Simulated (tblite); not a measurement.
# Run report: Si2H3Cl2F, geometry relaxation

The run: geometry relaxation of Si2H3Cl2F, SMILES F[Si@H](Cl)[SiH2]Cl. Method and program: GFN2-xTB geometry optimisation, gas phase (tblite 0.8.0).

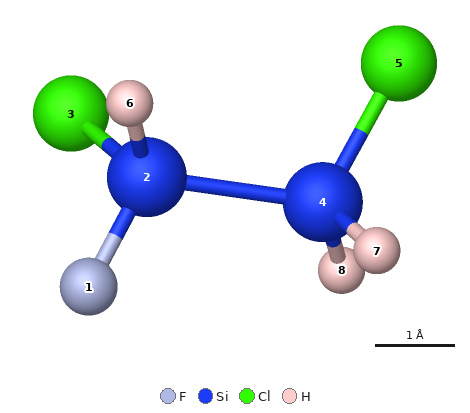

Figure 1. The starting structure (ball-and-stick view, seen at a tilt; atoms are numbered from 1 in the order of the input).

## Input file
```
{"job": {"xc": "GFN2-xTB", "basis": "xTB", "kind": "relax"}, "charge": 0, "multiplicity": 1}
F      1.729000    -1.552700    -0.401500
Si     1.146300    -0.080200    -0.079700
Cl     1.913100     0.497000     1.750600
Si    -1.149400    -0.067100    -0.079300
Cl    -1.904600     1.806800     0.254200
H      1.693600     0.861800    -1.082600
H     -1.701200    -0.517100    -1.384700
H     -1.717800    -0.939000     0.998400
```

The first line tells a small driver script what to run in tblite; the rest is the geometry in Å.

Machine: 1 CPU thread, shared host.

Run as:
```bash
OMP_NUM_THREADS=1 python <driver script> task.json out
```

## What the program printed
```
step      E/eV     max force
  0    -516.17748    0.899
  1    -516.21324    0.547
  2    -516.24693    0.415
  3    -516.25407    0.361
  4    -516.27141    0.248
  5    -516.27371    0.190
  6    -516.28390    0.179
  7    -516.28547    0.134
  8    -516.28670    0.071
  9    -516.28715    0.066
 10    -516.28808    0.104
 11    -516.28919    0.133
 12    -516.29029    0.101
 13    -516.29084    0.054
 14    -516.29107    0.049
 15    -516.29127    0.057
 16    -516.29166    0.070
 17    -516.29218    0.077
 18    -516.29269    0.062
 19    -516.29299    0.046
 20    -516.29312    0.027
 21    -516.29312    0.027
 22    -516.29316    0.024
 23    -516.29333    0.033
 24    -516.29341    0.037
 25    -516.29357    0.041
 26    -516.29363    0.028
 27    -516.29366    0.015
 28    -516.29368    0.022
 29    -516.29372    0.028
 30    -516.29378    0.027
 31    -516.29383    0.025
 32    -516.29385    0.015
 33    -516.29387    0.011
 34    -516.29388    0.013
 35    -516.29390    0.012
 36    -516.29392    0.021
 37    -516.29395    0.024
 38    -516.29399    0.021
 39    -516.29402    0.019
 40    -516.29405    0.020
 41    -516.29408    0.018
 42    -516.29410    0.014
 43    -516.29412    0.014
 44    -516.29414    0.014
 45    -516.29416    0.019
 46    -516.29419    0.023
 47    -516.29423    0.018
 48    -516.29425    0.011
 49    -516.29426    0.011
 50    -516.29428    0.016
 51    -516.29431    0.026
 52    -516.29437    0.036
 53    -516.29447    0.039
 54    -516.29457    0.027
 55    -516.29465    0.028
 56    -516.29471    0.029
 57    -516.29478    0.038
 58    -516.29496    0.057
 59    -516.29532    0.072
 60    -516.29571    0.068
 61    -516.29594    0.040
 62    -516.29599    0.035
 63    -516.29609    0.020
 64    -516.29612    0.018
 65    -516.29632    0.024
 66    -516.29639    0.024
 67    -516.29646    0.016
 68    -516.29648    0.013
 69    -516.29651    0.015
 70    -516.29654    0.016
 71    -516.29656    0.011
 72    -516.29657    0.004
 73    -516.29657    0.004
```

## Trajectory as extended XYZ (Å, eV, eV/Å), 12 frames, from step=0 to step=73
```
8
Properties=species:S:1:pos:R:3:forces:R:3 step=0 energy=-516.17748
F     1.7290   -1.5527   -0.4015   -0.0850   0.3180   0.0250
Si    1.1463   -0.0802   -0.0797    0.3550   0.7410   0.3640
Cl    1.9131    0.4970    1.7506   -0.1830  -0.3210  -0.6680
Si   -1.1494   -0.0671   -0.0793   -0.6750  -0.2280   0.2060
Cl   -1.9046    1.8068    0.2542    0.2360  -0.4580  -0.1020
H     1.6936    0.8618   -1.0826    0.1180  -0.4670   0.2280
H    -1.7012   -0.5171   -1.3847    0.1180   0.1160   0.3550
H    -1.7178   -0.9390    0.9984    0.1150   0.2990  -0.4070
8
Properties=species:S:1:pos:R:3:forces:R:3 step=6 energy=-516.28390
F     1.6963   -1.4704   -0.3966   -0.0860   0.0260  -0.0140
Si    1.1242    0.0050   -0.0637    0.0840  -0.0930   0.1280
Cl    1.9292    0.4585    1.7226    0.0000   0.0050  -0.0280
Si   -1.1760   -0.0926   -0.0617   -0.0040   0.0830  -0.0700
Cl   -1.8843    1.7720    0.2442   -0.0440   0.0160   0.0070
H     1.7635    0.8027   -1.0899    0.1140   0.0910  -0.0990
H    -1.7008   -0.5231   -1.3601    0.0000  -0.0470   0.0320
H    -1.7430   -0.9428    0.9805   -0.0650  -0.0810   0.0440
8
Properties=species:S:1:pos:R:3:forces:R:3 step=13 energy=-516.29084
F     1.6523   -1.4702   -0.4066   -0.0200  -0.0040  -0.0030
Si    1.1392    0.0224   -0.0625   -0.0330   0.0010  -0.0260
Cl    1.9457    0.4605    1.7230    0.0320   0.0020   0.0140
Si   -1.1690   -0.0811   -0.0569   -0.0460  -0.0160   0.0020
Cl   -1.9093    1.7727    0.2452   -0.0170  -0.0080  -0.0030
H     1.8100    0.8075   -1.0914    0.0080  -0.0080   0.0270
H    -1.6996   -0.5483   -1.3400    0.0290   0.0070  -0.0220
H    -1.7603   -0.9540    0.9645    0.0460   0.0260   0.0120
8
Properties=species:S:1:pos:R:3:forces:R:3 step=19 energy=-516.29299
F     1.6190   -1.4739   -0.4129   -0.0110   0.0100   0.0060
Si    1.1316    0.0265   -0.0626    0.0310   0.0190   0.0080
Cl    1.9642    0.4598    1.7163   -0.0100  -0.0240  -0.0070
Si   -1.1772   -0.0750   -0.0597    0.0450  -0.0100   0.0060
Cl   -1.9355    1.7683    0.2436   -0.0270   0.0110  -0.0120
H     1.8316    0.8081   -1.0747   -0.0220  -0.0140  -0.0030
H    -1.6824   -0.5557   -1.3475   -0.0070   0.0090  -0.0110
H    -1.7422   -0.9486    0.9729    0.0020  -0.0030   0.0140
8
Properties=species:S:1:pos:R:3:forces:R:3 step=26 energy=-516.29363
F     1.6144   -1.4722   -0.4115    0.0050  -0.0030  -0.0020
Si    1.1365    0.0307   -0.0605   -0.0080  -0.0050   0.0050
Cl    1.9654    0.4507    1.7211    0.0080  -0.0070  -0.0010
Si   -1.1705   -0.0747   -0.0582   -0.0210   0.0180  -0.0020
Cl   -1.9454    1.7652    0.2364   -0.0070  -0.0010  -0.0050
H     1.8275    0.8068   -1.0811    0.0040   0.0040   0.0010
H    -1.6813   -0.5506   -1.3464    0.0090  -0.0050  -0.0010
H    -1.7376   -0.9466    0.9756    0.0100  -0.0020   0.0060
8
Properties=species:S:1:pos:R:3:forces:R:3 step=33 energy=-516.29387
F     1.6147   -1.4712   -0.4120   -0.0080   0.0000  -0.0050
Si    1.1349    0.0308   -0.0593    0.0010  -0.0010   0.0060
Cl    1.9698    0.4419    1.7220    0.0010  -0.0010  -0.0060
Si   -1.1731   -0.0699   -0.0573    0.0030   0.0050  -0.0030
Cl   -1.9562    1.7675    0.2302    0.0000  -0.0110  -0.0030
H     1.8254    0.8063   -1.0807    0.0050   0.0060   0.0040
H    -1.6764   -0.5509   -1.3466    0.0010  -0.0040   0.0050
H    -1.7300   -0.9450    0.9793   -0.0040   0.0060   0.0010
8
Properties=species:S:1:pos:R:3:forces:R:3 step=39 energy=-516.29402
F     1.6079   -1.4712   -0.4178   -0.0040   0.0020  -0.0050
Si    1.1350    0.0313   -0.0580    0.0080   0.0050  -0.0030
Cl    1.9758    0.4348    1.7212    0.0020  -0.0020   0.0100
Si   -1.1719   -0.0669   -0.0573    0.0010  -0.0140   0.0020
Cl   -1.9658    1.7647    0.2233   -0.0020   0.0190  -0.0020
H     1.8279    0.8107   -1.0746    0.0050   0.0040  -0.0050
H    -1.6723   -0.5562   -1.3439   -0.0030  -0.0080  -0.0090
H    -1.7276   -0.9378    0.9825   -0.0070  -0.0070   0.0110
8
Properties=species:S:1:pos:R:3:forces:R:3 step=46 energy=-516.29419
F     1.5995   -1.4677   -0.4269    0.0050   0.0010  -0.0030
Si    1.1363    0.0354   -0.0565   -0.0130   0.0000  -0.0190
Cl    1.9821    0.4247    1.7231    0.0030  -0.0010   0.0150
Si   -1.1723   -0.0669   -0.0559   -0.0020  -0.0100   0.0070
Cl   -1.9722    1.7653    0.2130    0.0060   0.0020  -0.0050
H     1.8333    0.8170   -1.0697   -0.0060   0.0000   0.0040
H    -1.6690   -0.5655   -1.3416    0.0010   0.0000   0.0110
H    -1.7287   -0.9328    0.9901    0.0060   0.0090  -0.0110
8
Properties=species:S:1:pos:R:3:forces:R:3 step=53 energy=-516.29447
F     1.5964   -1.4601   -0.4471    0.0080   0.0040  -0.0010
Si    1.1350    0.0388   -0.0572    0.0230  -0.0040   0.0310
Cl    1.9829    0.4036    1.7302   -0.0150  -0.0080  -0.0280
Si   -1.1716   -0.0673   -0.0510   -0.0120   0.0280  -0.0110
Cl   -1.9700    1.7709    0.1891    0.0100  -0.0220  -0.0020
H     1.8326    0.8320   -1.0602   -0.0040   0.0040   0.0020
H    -1.6670   -0.5852   -1.3281   -0.0070  -0.0020  -0.0150
H    -1.7293   -0.9233    0.9996   -0.0040   0.0000   0.0250
8
Properties=species:S:1:pos:R:3:forces:R:3 step=59 energy=-516.29532
F     1.5903   -1.4281   -0.5293    0.0160   0.0100   0.0070
Si    1.1352    0.0468   -0.0494   -0.0340  -0.0150  -0.0540
Cl    1.9891    0.3071    1.7476    0.0160   0.0020   0.0350
Si   -1.1726   -0.0641   -0.0419    0.0140  -0.0700   0.0070
Cl   -1.9732    1.7799    0.0898   -0.0140   0.0200   0.0050
H     1.8251    0.8954   -1.0121    0.0000  -0.0010   0.0100
H    -1.6608   -0.6621   -1.2883   -0.0080   0.0160   0.0130
H    -1.7239   -0.8654    1.0590    0.0080   0.0390  -0.0230
8
Properties=species:S:1:pos:R:3:forces:R:3 step=66 energy=-516.29639
F     1.6139   -1.4025   -0.5913    0.0000   0.0230   0.0050
Si    1.1346    0.0442   -0.0522   -0.0010  -0.0140   0.0050
Cl    1.9818    0.2354    1.7607   -0.0050  -0.0040  -0.0100
Si   -1.1728   -0.0729   -0.0385   -0.0030  -0.0030   0.0190
Cl   -1.9611    1.7835    0.0175   -0.0010  -0.0070  -0.0020
H     1.8149    0.9474   -0.9701    0.0080  -0.0060  -0.0020
H    -1.6751   -0.7170   -1.2547   -0.0050   0.0010   0.0040
H    -1.7271   -0.8088    1.1041    0.0090   0.0100  -0.0190
8
Properties=species:S:1:pos:R:3:forces:R:3 step=73 energy=-516.29657
F     1.6175   -1.3760   -0.6410    0.0000   0.0000  -0.0010
Si    1.1344    0.0482   -0.0502   -0.0020   0.0000  -0.0010
Cl    1.9833    0.1726    1.7671   -0.0030   0.0010   0.0020
Si   -1.1730   -0.0723   -0.0323    0.0010   0.0000  -0.0010
Cl   -1.9655    1.7826   -0.0451   -0.0010   0.0000   0.0010
H     1.8148    0.9824   -0.9365    0.0030  -0.0010   0.0000
H    -1.6776   -0.7616   -1.2224   -0.0020   0.0000   0.0000
H    -1.7249   -0.7665    1.1356    0.0030   0.0000   0.0010
```

## Summary

- outcome: converged
- total energy: −516.2966 eV
- peak memory: 0.18 GiB

Time and hardware: the GFN2-xTB geometry optimisation behind this (8 atoms in its input) took 0.36 s of wall time on one thread of Arm Neoverse V2. The machine was shared with other jobs, which can slow a run.
